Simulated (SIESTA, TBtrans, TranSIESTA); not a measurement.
# Green-function transport: 3 layers of Al in Ag(111), on the host's in-plane sites, part 2 of 4

Aim: how much does the transmission of 3 layers of Al in Ag(111), on the host's in-plane sites hang on the level of theory, and what does each level cost? The current runs along the third cell vector; the first and last atoms are layers of the leads.

SIESTA 5.4.2, TranSIESTA 5.4.2 and TBtrans 5.4.2; PBE, numerical atomic orbitals (DZP), PseudoDojo norm-conserving files converted to PSML; other levels are named step by step (the session's first sound run).

So far. Step 2 (Bulk run of the lead): SIESTA lists orbital radii in bohr. The longest on the lead's atoms, 6.90 bohr, is 3.65 Å, so two such orbitals overlap up to 7.30 Å; the nearest atoms of layers two apart are 9.73 Å apart. The projectors of the pseudopotentials let the Hamiltonian reach a little farther than the overlap.

## 3. The junction at zero bias, case PBE, DZP

This step: PBE, numerical atomic orbitals (DZP), PseudoDojo norm-conserving files converted to PSML; open system by non-equilibrium Green functions (TranSIESTA 5.4.2).

The scattering region is made self-consistent with the leads attached; the density comes from a contour in the complex plane, and the charge is free to flow in or out.

Contents of DEV.fdf:

```
SystemLabel DEV
NumberOfAtoms 15
NumberOfSpecies 2
%block ChemicalSpeciesLabel
  1 47 Ag
  2 13 Al
%endblock ChemicalSpeciesLabel
LatticeConstant 1.0 Ang
%block LatticeVectors
  2.934493 0.000000 0.000000
  1.467247 2.541346 0.000000
  0.000000 0.000000 35.383494
%endblock LatticeVectors
AtomicCoordinatesFormat Ang
%block AtomicCoordinatesAndAtomicSpecies
  0.000000 0.000000 1.198002 1
  1.467247 0.847115 3.594005 1
  2.934493 1.694230 5.990009 1
  0.000000 0.000000 8.386013 1
  1.467247 0.847115 10.782016 1
  2.934493 1.694230 13.178020 1
  0.000000 0.000000 15.481263 2
  1.467247 0.847115 17.691747 2
  2.934493 1.694230 19.902230 2
  0.000000 0.000000 22.205474 1
  1.467247 0.847115 24.601478 1
  2.934493 1.694230 26.997481 1
  0.000000 0.000000 29.393485 1
  1.467247 0.847115 31.789488 1
  2.934493 1.694230 34.185492 1
%endblock AtomicCoordinatesAndAtomicSpecies
XC.Functional GGA
XC.Authors PBE
PAO.BasisSize DZP
PAO.EnergyShift 0.01 Ry
PAO.SplitNorm 0.15
Mesh.Cutoff 300 Ry
ElectronicTemperature 300 K
Spin non-polarized
MaxSCFIterations 200
SCF.MustConverge true
SCF.DM.Tolerance 0.002
SCF.H.Tolerance 0.03 eV
TS.SCF.DM.Tolerance 0.0001
TS.SCF.H.Tolerance 2.205e-04 Ry
SCF.Mixer.Method Pulay
SCF.Mixer.Weight 0.05
SCF.Mixer.History 10
WriteMullikenPop 1
%block kgrid.MonkhorstPack
  10 0 0 0.0
  0 10 0 0.0
  0 0 2 0.0
%endblock kgrid.MonkhorstPack
%block TS.Elecs
  Left
  Right
%endblock TS.Elecs
%block TS.Elec.Left
  HS ELEC.TSHS
  DM-init bulk
  chemical-potential Left
  semi-inf-direction -A3
  electrode-position 1
  bulk true
  Eta 0.0001 eV
  Out-of-core true
  tbt.Out-of-core false
%endblock TS.Elec.Left
%block TS.Elec.Right
  HS ELEC.TSHS
  DM-init bulk
  chemical-potential Right
  semi-inf-direction +A3
  electrode-position end -1
  bulk true
  Eta 0.0001 eV
  Out-of-core true
  tbt.Out-of-core false
%endblock TS.Elec.Right
%block TS.ChemPots
  Left
  Right
%endblock TS.ChemPots
%block TS.ChemPot.Left
  mu V/2
  contour.eq
    begin
      C-Left
      T-Left
    end
%endblock TS.ChemPot.Left
%block TS.Contour.C-Left
  part circle
  from -110.0 eV + V/2 to -10 kT + V/2
  points 40
  method g-legendre
%endblock TS.Contour.C-Left
%block TS.Contour.T-Left
  part tail
  from prev to inf
  points 10
  method g-fermi
%endblock TS.Contour.T-Left
%block TS.ChemPot.Right
  mu -V/2
  contour.eq
    begin
      C-Right
      T-Right
    end
%endblock TS.ChemPot.Right
%block TS.Contour.C-Right
  part circle
  from -110.0 eV - V/2 to -10 kT - V/2
  points 40
  method g-legendre
%endblock TS.Contour.C-Right
%block TS.Contour.T-Right
  part tail
  from prev to inf
  points 10
  method g-fermi
%endblock TS.Contour.T-Right
TS.Elecs.Neglect.Principal true
TS.Contours.Eq.Pole 2.5 eV
%block TS.Contours.nEq
  neq
%endblock TS.Contours.nEq
%block TS.Contour.nEq.neq
  part line
  from -|V|/2 - 5 kT to |V|/2 + 5 kT
  delta 0.02 eV
  method mid-rule
%endblock TS.Contour.nEq.neq
Diag.ParallelOverK true
SaveElectrostaticPotential true
DM.UseSaveDM true
SolutionMethod transiesta
TS.Voltage 0 eV
TS.SCF.dQ.Converge false
TS.Contours.nEq.Eta 0.005 eV
```

Started as:

```console
$ OMP_NUM_THREADS=1 mpirun -n 4 siesta DEV.fdf > dzp.scf0.out
```

What it wrote:

```text
[set-up: chosen lines alone; mixer, timer, moment and ruler lines and repeats of a warning are left out throughout]
                           *  WELCOME TO SIESTA  *
reinit: Reading from file DEV.fdf
reinit: System Label: DEV
Semicore shell(s) with  8 electrons included in the valence for Ag
# WARNING: This information might be incomplete!
siesta: System type = bulk
initatomlists: Number of atoms, orbitals, and projectors:     15   267   270
redata: Spin configuration                          = none
redata: Mesh Cutoff                                 =   300.0000 Ry
redata: Max. number of SCF Iter                     =      200
Total number of electrons:   237.000000
siesta: k-grid: Number of k-points = 116
Electrode: Left has very few k-points in the semi-infinite direction, at least 20 is recommended.
ts: Voltage                                         =    0.0000 Volts
ts: Electronic temperature                          =  300.000000 K
ts: Solution method                                 =    BTD
ts:           >> Electrodes <<
ts: >> Left
ts:   Semi-infinite direction for electrode         = negative wrt. E3
ts:   Chemical shift                                =    0.000000 eV
ts:   Electronic temperature                        =  300.000000 K
ts:   Bulk H, S in electrode region                 =    T
ts: >> Right
ts:   Semi-infinite direction for electrode         = positive wrt. E3
ts:   Chemical shift                                =    0.000000 eV
ts:   Electronic temperature                        =  300.000000 K
ts:   Bulk H, S in electrode region                 =    T
ts:            >> Residual contour <<
ts:    Number of poles                              =   16
ts:          >> Equilibrium contour <<
 Left principal cell is perfect!
 Right principal cell is perfect!
Attempting to read DM, EDM from TSDE file... Failed...
Attempting to read DM from file... Failed...
transiesta: Initialization run using siesta
InitMesh: MESH = 30 x 30 x 384 = 345600
InitMesh: Mesh cutoff (required, used) =   300.000   325.509 Ry
[...]
iscf     Eharris(eV)        E_KS(eV)     FreeEng(eV)     dDmax    Ef(eV) dHmax(eV)
   scf:    1   -48838.584831   -50152.311167   -50152.324722  1.304375 -1.202809413.468658
   scf:    2    -3638.317418   -36566.300063   -36566.320473  8.749373  9.153251**********
   scf:    3   -52629.783045   -50657.919310   -50657.927539  8.904137 -0.838153166.830809
   scf:    4   -50794.704883   -50761.174343   -50761.186634  0.136622 -0.910459 38.158143
   scf:    5   -50771.987949   -50766.946874   -50766.958881  0.101535 -1.074794 43.173604
   scf:    6   -50798.956324   -50785.047220   -50785.058021  0.355134 -2.148789 32.398721
   scf:    7   -50777.347099   -50789.987241   -50789.997053  0.307822 -3.067819 36.744524
   scf:    8   -50795.692535   -50794.597652   -50794.608921  0.031686 -3.016523  3.680764
   scf:    9   -50791.949182   -50793.938061   -50793.948826  0.013072 -3.011759 16.122658
   scf:   10   -50793.867497   -50793.940896   -50793.951453  0.024242 -3.153339 14.698841
   scf:   11   -50794.845177   -50794.760816   -50794.770239  0.031555 -3.154582  1.094676
   scf:   12   -50794.532724   -50794.679381   -50794.688964  0.010180 -3.157971  5.079524
   scf:   13   -50794.791196   -50794.749096   -50794.758554  0.001865 -3.169167  2.131338
   scf:   14   -50794.595122   -50794.722017   -50794.731659  0.001711 -3.189252  3.676325
   scf:   15   -50792.347134   -50793.826319   -50793.838341  0.014650 -3.258092 17.102373
   scf:   16   -50795.070728   -50794.692348   -50794.702063  0.007151 -3.228570  4.627187
   scf:   17   -50794.763507   -50794.765846   -50794.775262  0.004109 -3.206290  0.381909
   scf:   18   -50794.512583   -50794.682673   -50794.692476  0.004618 -3.207737  4.952981
   scf:   19   -50794.781900   -50794.769306   -50794.778758  0.017181 -3.242800  0.367515
   scf:   20   -50794.729724   -50794.758103   -50794.767583  0.001609 -3.240345  2.143428
   scf:   21   -50794.775521   -50794.768796   -50794.778314  0.000881 -3.248071  0.980488
   scf:   22   -50794.768764   -50794.771203   -50794.780792  0.001653 -3.258770  0.315160
   scf:   23   -50794.771626   -50794.771550   -50794.781128  0.001145 -3.261506  0.027292
SCF Convergence by DM+H criterion
max |DM_out - DM_in|         :     0.0011445852
max |H_out - H_in|      (eV) :     0.0272924786
SCF cycle converged after 23 iterations
[...]
*  WELCOME TO TRANSIESTA  *
[...]
transiesta: Initializing bulk DM in electrodes.
[...]
transiesta: Charge distribution, target =    237.00000
Total charge                  [Q]  :    236.99929
Device                        [D]  :    122.72542
Left                          [E1] :    56.72443
Left                 / device [C1] :     0.27472
Right                         [E2] :    56.72443
Right                / device [C2] :     0.27472
Other                         [O]  :      0.27557
Excess charge                [dQ]  : -7.07940E-04
ts-q:         D        E1        C1        E2        C2         dQ
[... further lines left out ...]
ts-q:   122.772    56.724     0.234    56.724     0.314  0.448E-01
ts-scf:    4   -59115.961774   -59120.363176   -59120.363176  0.065415 -3.261506  6.626280
ts-q:   122.730    56.724     0.279    56.724     0.277  0.112E-01
ts-scf:    5   -59120.664769   -59120.717395   -59120.717395  0.023556 -3.261506  0.815747
ts-q:   122.726    56.724     0.271    56.724     0.268 -0.107E-01
ts-scf:    6   -59120.074517   -59120.407425   -59120.407425  0.004773 -3.261506  0.246670
ts-q:   122.727    56.724     0.272    56.724     0.275 -0.235E-02
ts-scf:    7   -59120.708517   -59120.555640   -59120.555640  0.003377 -3.261506  0.197202
ts-q:   122.726    56.724     0.274    56.724     0.277  0.140E-02
ts-scf:    8   -59120.729905   -59120.641446   -59120.641446  0.001169 -3.261506  0.191019
ts-q:   122.724    56.724     0.274    56.724     0.272 -0.557E-02
ts-scf:    9   -59120.457472   -59120.552519   -59120.552519  0.002473 -3.261506  0.162064
ts-q:   122.725    56.724     0.274    56.724     0.274 -0.387E-02
ts-scf:   10   -59120.608444   -59120.579981   -59120.579981  0.000912 -3.261506  0.053388
ts-q:   122.727    56.724     0.282    56.724     0.283  0.153E-01
ts-scf:   11   -59121.198267   -59120.883138   -59120.883138  0.004559 -3.261506  0.607334
ts-q:   122.725    56.724     0.275    56.724     0.275 -0.119E-02
ts-scf:   12   -59120.354655   -59120.626451   -59120.626451  0.003884 -3.261506  0.026428
ts-q:   122.724    56.724     0.273    56.724     0.273 -0.567E-02
ts-scf:   13   -59120.491210   -59120.560478   -59120.560478  0.001090 -3.261506  0.081266
ts-q:   122.725    56.724     0.274    56.724     0.274 -0.223E-02
ts-scf:   14   -59120.665307   -59120.611718   -59120.611718  0.000797 -3.261506  0.002195
ts-q:   122.725    56.724     0.274    56.724     0.274 -0.231E-02
ts-scf:   15   -59120.608982   -59120.610378   -59120.610378  0.000021 -3.261506  0.000490
SCF Convergence by DM+H criterion
max |DM_out - DM_in|         :     0.0000214189
max |H_out - H_in|      (eV) :     0.0004901828
     Q(TS) - Q(dev)          :    -0.0023097107
SCF cycle converged after 15 iterations
[...]
siesta: E_KS(eV) =           -50794.6376
[...]
Max    0.573882    constrained
[...]
Max    0.573882    constrained
[...]
transiesta: Charge distribution, target =    237.00000
Total charge                  [Q]  :    236.99769
Device                        [D]  :    122.72453
Left                          [E1] :    56.72443
Left                 / device [C1] :     0.27437
Right                         [E2] :    56.72443
Right                / device [C2] :     0.27436
Other                         [O]  :      0.27557
Excess charge                [dQ]  : -2.30971E-03
[...]
siesta: Final energy (eV):
siesta:  Band Struct. =   -7573.484785
siesta:       Kinetic =   17356.880696
siesta:       Hartree =   57726.312399
siesta:         Edftu =       0.000000
siesta:       Eso     =       0.000000
siesta:    Ext. field =       0.000000
siesta:         Exch. =   -7220.054458
siesta:         Corr. =    -426.629499
siesta:     Bulk bias =       0.000000
siesta:   Exch.-corr. =   -7646.683957
siesta:  Ion-electron = -133968.821812
siesta:       Ion-ion =   15737.675061
siesta:       Ekinion =       0.000000
siesta: D3 dispersion =       0.000000
siesta:         Total =  -50794.637612
ts:         E-dN  =       0.000000
ts:     Band Stru =   -3829.095210
ts:       Kinetic =    8713.282989
ts:      Ion-elec = -133651.196871
ts:         Total =  -59120.610378
siesta:         Fermi =      -3.261506
siesta: Atomic forces (eV/Ang):
siesta:      1   -0.000000   -0.000000   -0.000778
siesta:      2   -0.000000    0.000001   -0.003717
siesta:      3   -0.000002   -0.000000    0.052454
siesta:      4   -0.000001   -0.000001    0.053526
siesta:      5   -0.000004   -0.000001   -0.004957
siesta:      6    0.000002    0.000004    0.312975
siesta:      7   -0.000008   -0.000006   -0.573861
siesta:      8   -0.000002   -0.000000    0.000053
siesta:      9    0.000009    0.000004    0.573882
siesta:     10   -0.000002    0.000000   -0.313057
siesta:     11    0.000002    0.000003    0.004943
siesta:     12    0.000002    0.000002   -0.053590
siesta:     13    0.000003    0.000001   -0.052408
siesta:     14   -0.000002    0.000000    0.003743
siesta:     15   -0.000001   -0.000001    0.000790
siesta: ----------------------------------------
siesta:    Tot   -0.000004    0.000005   -0.000001
[...]
WARNING: BASIS_ENTHALPY and BASIS_HARRIS_ENTHALPY files are deprecated. They will be removed in future releases.
[...]
Mulliken Atomic Populations:
Atom #   charge [q] valence [e]  Species
     1     0.000044   18.999956  Ag
     2    -0.000063   19.000063  Ag
     3     0.000617   18.999383  Ag
     4     0.001331   18.998669  Ag
     5    -0.018478   19.018478  Ag
     6     0.171704   18.828296  Ag
     7    -0.200040    3.200040  Al
     8     0.092072    2.907928  Al
     9    -0.200034    3.200034  Al
    10     0.171704   18.828296  Ag
    11    -0.018483   19.018483  Ag
    12     0.001332   18.998668  Ag
    13     0.000621   18.999379  Ag
    14    -0.000062   19.000062  Ag
    15     0.000044   18.999956  Ag
--------------------
 Total     0.002310
[...]
Job completed
Job completed
```

The job ended after 2.9 min (4 MPI ranks of Arm Neoverse V1, shared host; peak memory 1 GiB).

Numbers from this step:

```yaml
orbitals: 267
excess_charge_of_the_open_region: -0.00231 e
```

The open region is not held to a fixed charge; it ends 0.0023 electron under neutrality, which is small.

## 4. Transmission at zero bias, case PBE, DZP

This step: PBE, numerical atomic orbitals (DZP), PseudoDojo norm-conserving files converted to PSML; open system by non-equilibrium Green functions (TBtrans 5.4.2).

T(E) comes from the Green function of the saved Hamiltonian with both leads attached, energy by energy.

Contents of TBT.fdf:

```
TS.Voltage 0 eV
%block TBT.k
  18 0 0 0.0
  0 18 0 0.0
  0 0 1 0.0
%endblock TBT.k
%block TBT.Contour.line
  from -1.02 eV to 1.02 eV
  delta 0.04 eV
  method mid-rule
%endblock TBT.Contour.line
TBT.T.Bulk true
TBT.DOS.Gf true
TBT.T.Eig 0
TBT.Elecs.Eta 0.0001 eV
%include DEV.fdf
```

Started as:

```console
$ OMP_NUM_THREADS=1 mpirun -n 4 tbtrans TBT.fdf > dzp.tbt0.out
```

What it wrote:

```text
[set-up: chosen lines alone; mixer, timer, moment and ruler lines and repeats of a warning are left out throughout]
                           *  WELCOME TO TBtrans  *
reinit: Reading from file TBT.fdf
reinit: System Label: DEV
tbt: Number of transport k-points = 164
tbt: Electronic temperature (reference)             =  300.0000 K
tbt: No applied bias
tbt:           >> Electrodes <<
tbt: >> Left
tbt:   Chemical shift                               =    0.000000 eV
tbt:   Electronic temperature                       =  300.000000 K
tbt:   Electrode self-energy imaginary Eta          =  0.1000E-03 eV
tbt: >> Right
tbt:   Chemical shift                               =    0.000000 eV
tbt:   Electronic temperature                       =  300.000000 K
tbt:   Electrode self-energy imaginary Eta          =  0.1000E-03 eV
ts:              >> TBtrans contour <<
 Left principal cell is perfect!
 Right principal cell is perfect!
Region (9): [A]-device
  [ 4 -- 12 ]
  [ 1 -- 3 ]
  [ 4 -- 6 ]
  [ 13 -- 15 ]
  [ 10 -- 12 ]
Region (4): [TRI] device region
tbt: [memory] sum of electrode and sparse: 5.806 MB
tbt: Estimated file size of DEV.TBT.nc: 8.625 MB
[...]
Currents (ensure entire Fermi function window):
Left -> Right, V [V] / I [A]:  0.00000     V /  0.00000     A
Left -> Right, V [V] / P [W]:  0.00000     V /  0.00000     W
```

The job ended after 56 s (4 MPI ranks; peak memory 0.18 GiB).

This step gave:

```yaml
transmission_at_the_fermi_level: 0.6479
open_channels_of_the_lead: 0.8053
conductance: 0.6468 G₀
conductance_per_area: 6.72e14 S/m²
thermopower: -1.634 μV/K
```

One spin. Transmission against energy, zero at the Fermi level:

| energy (eV) | transmission |
| --- | --- |
| -1.000 | 0.521 |
| -0.880 | 0.529 |
| -0.760 | 0.535 |
| -0.640 | 0.540 |
| -0.520 | 0.561 |
| -0.400 | 0.593 |
| -0.280 | 0.610 |
| -0.160 | 0.623 |
| -0.040 | 0.641 |
| 0.000 | 0.648 |
| 0.040 | 0.653 |
| 0.160 | 0.662 |
| 0.280 | 0.669 |
| 0.400 | 0.679 |
| 0.520 | 0.691 |
| 0.640 | 0.712 |
| 0.760 | 0.741 |
| 0.880 | 0.713 |
| 1.000 | 0.673 |

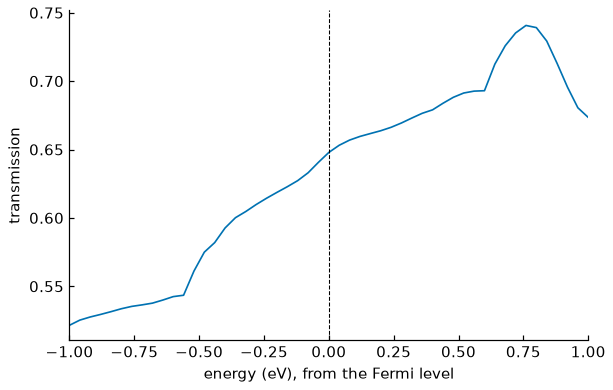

Transmission against energy.

At the mean Fermi level; k in fractions of b1, b2. Transmission by k, the first 40 of 164 rows:

| k1 | k2 | weight | t |
| --- | --- | --- | --- |
| -0.4444 | -2.09e-17 | 0.006173 | 0.8073 |
| -0.3889 | 2.33e-17 | 0.006173 | 0.6899 |
| -0.3333 | -3.27e-18 | 0.006173 | 0.9072 |
| -0.2778 | 1.98e-18 | 0.006173 | 0.9028 |
| -0.2222 | -1.04e-17 | 0.006173 | 0.8629 |
| -0.1667 | -1.64e-18 | 0.006173 | 0.7575 |
| -0.1111 | -5.22e-18 | 0.006173 | 0.5195 |
| -0.05556 | -2.61e-18 | 0.006173 | 1.15e-7 |
| 0 | 0 | 0.003086 | 8.05e-9 |
| 0.5 | 2.97e-17 | 0.003086 | 0.2803 |
| -0.4444 | 0.05556 | 0.006173 | 0.4575 |
| -0.3889 | 0.05556 | 0.006173 | 0.7649 |
| -0.3333 | 0.05556 | 0.006173 | 0.9724 |
| -0.2778 | 0.05556 | 0.006173 | 0.9841 |
| -0.2222 | 0.05556 | 0.006173 | 0.8906 |
| -0.1667 | 0.05556 | 0.006173 | 0.8312 |
| -0.1111 | 0.05556 | 0.006173 | 0.6942 |
| -0.05556 | 0.05556 | 0.006173 | 0.4128 |
| 0 | 0.05556 | 0.006173 | 1.15e-7 |
| 0.05556 | 0.05556 | 0.006173 | 1.15e-7 |
| 0.1111 | 0.05556 | 0.006173 | 0.4128 |
| 0.1667 | 0.05556 | 0.006173 | 0.6942 |
| 0.2222 | 0.05556 | 0.006173 | 0.8312 |
| 0.2778 | 0.05556 | 0.006173 | 0.8906 |
| 0.3333 | 0.05556 | 0.006173 | 0.9839 |
| 0.3889 | 0.05556 | 0.006173 | 0.9723 |
| 0.4444 | 0.05556 | 0.006173 | 0.7649 |
| 0.5 | 0.05556 | 0.006173 | 0.4573 |
| -0.4444 | 0.1111 | 0.006173 | 7.83e-12 |
| -0.3889 | 0.1111 | 0.006173 | 0.7258 |
| -0.3333 | 0.1111 | 0.006173 | 0.641 |
| -0.2778 | 0.1111 | 0.006173 | 0.9067 |
| -0.2222 | 0.1111 | 0.006173 | 0.8989 |
| -0.1667 | 0.1111 | 0.006173 | 0.8815 |
| -0.1111 | 0.1111 | 0.006173 | 0.8167 |
| -0.05556 | 0.1111 | 0.006173 | 0.6942 |
| 0 | 0.1111 | 0.006173 | 0.5195 |
| 0.05556 | 0.1111 | 0.006173 | 0.4128 |
| 0.1111 | 0.1111 | 0.006173 | 0.5196 |
| 0.1667 | 0.1111 | 0.006173 | 0.6942 |

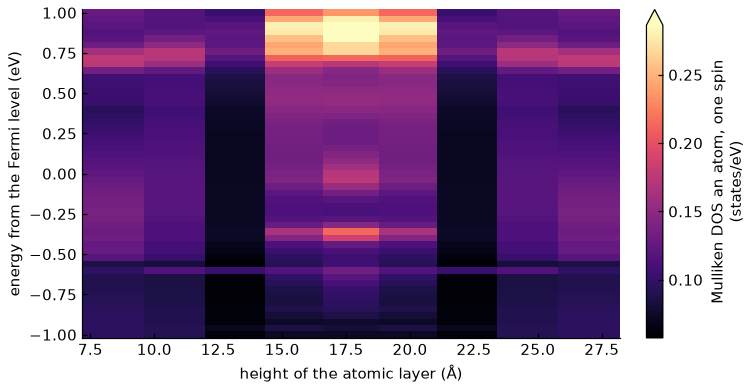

Mulliken DOS an atom, one spin over height of the atomic layer and energy from the Fermi level.

One spin. The open channels of the lead by energy, zero at the Fermi level:

| energy (eV) | open channels of the lead |
| --- | --- |
| -1.000 | 0.670 |
| -0.920 | 0.670 |
| -0.800 | 0.670 |
| -0.720 | 0.670 |
| -0.600 | 0.670 |
| -0.520 | 0.707 |
| -0.400 | 0.781 |
| -0.320 | 0.818 |
| -0.200 | 0.824 |
| -0.120 | 0.824 |
| 0.000 | 0.805 |
| 0.120 | 0.805 |
| 0.200 | 0.805 |
| 0.320 | 0.805 |
| 0.400 | 0.805 |
| 0.480 | 0.805 |
| 0.600 | 0.805 |
| 0.720 | 0.879 |
| 0.800 | 0.879 |
| 0.880 | 0.879 |
| 1.000 | 0.879 |

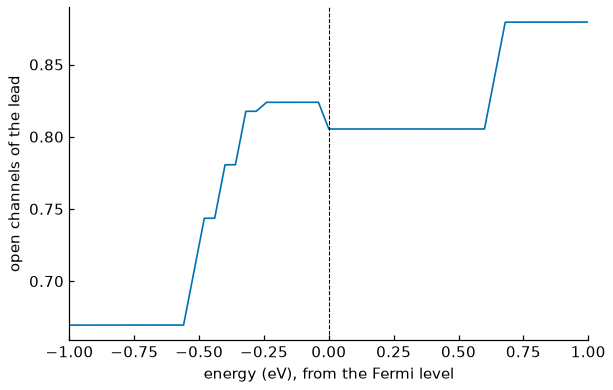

Open channels of the lead, plotted against energy.

One spin; device region. The density of states, device by energy, zero at the Fermi level; read off at these points:

| energy (eV) | density of states, device (states/eV) |
| --- | --- |
| -1.000 | 0.720 |
| -0.840 | 0.764 |
| -0.680 | 0.766 |
| -0.600 | 0.994 |
| -0.520 | 0.866 |
| -0.400 | 1.11 |
| -0.360 | 1.18 |
| -0.240 | 0.991 |
| -0.080 | 1.06 |
| -0.040 | 1.09 |
| 0.000 | 1.08 |
| 0.080 | 1.03 |
| 0.240 | 0.980 |
| 0.400 | 0.991 |
| 0.520 | 1.04 |
| 0.680 | 1.41 |
| 0.760 | 1.70 |
| 0.840 | 1.55 |
| 1.000 | 1.36 |

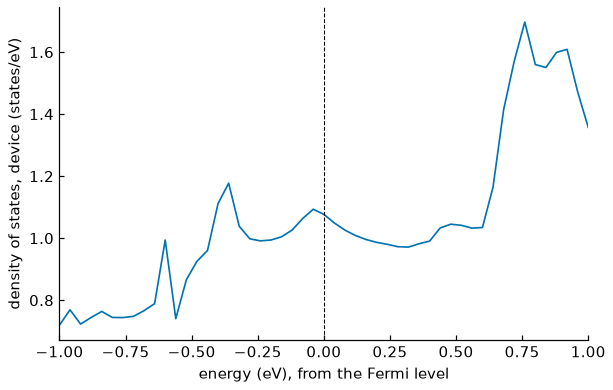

Density of states, device, plotted against energy.

The conductance is 0.647 G0. By hand: With G0 = 2e²/h = 77.48 µS, G = 0.647 × 77.48 µS = 50.1 µS, a resistance of 20.0 kΩ a cell. Mott's formula S = −(π²k²T/3e) d ln T/dE has the factor 7.33 µV/K × eV at 300 K; T(−0.05 eV) = 0.6387 and T(+0.05 eV) = 0.6541 give a slope of 0.237 per eV and S ≈ -1.74 µV/K, against -1.63 from the full integral. Per area that is a resistance of 0.00149 Ω µm², or 0.302 fΩ m² once the contact resistance of the lead's 0.8113 channels (thermal mean) is taken off.

[end of part 2 of 4]

[Logs are printed without paths, hosts, clocks, repeated set-up lines and the standing remarks that a program may print on its own settings, such as how far it seeks lower states.]

[Hosts, paths, dates, database ids (printed as entryN), source tags and the programs' standing remarks are cut or masked in the printed files.]

[The hand estimate by Mott's formula is printed only where it lies within 25 % of the full integral.]
